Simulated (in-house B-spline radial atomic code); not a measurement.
Radial functions (large components) of U LIV (U53+), [Kr] 4d3. Level of theory: Dirac-Hartree-Fock, average of configuration, Fermi nucleus of rms radius 5.8571 fm; calculated with a radial B-spline atomic code at the basis-set limit.

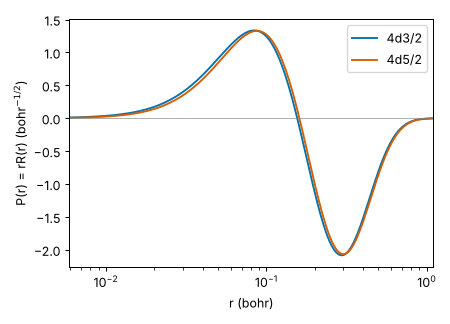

(1) What are the mean radii of the orbitals shown?

## Answers

(1) 4d3/2 0.3022, 4d5/2 0.3093 bohr.

A run of the calculation behind this took 1.2 s of wall time on one thread (processor not recorded).
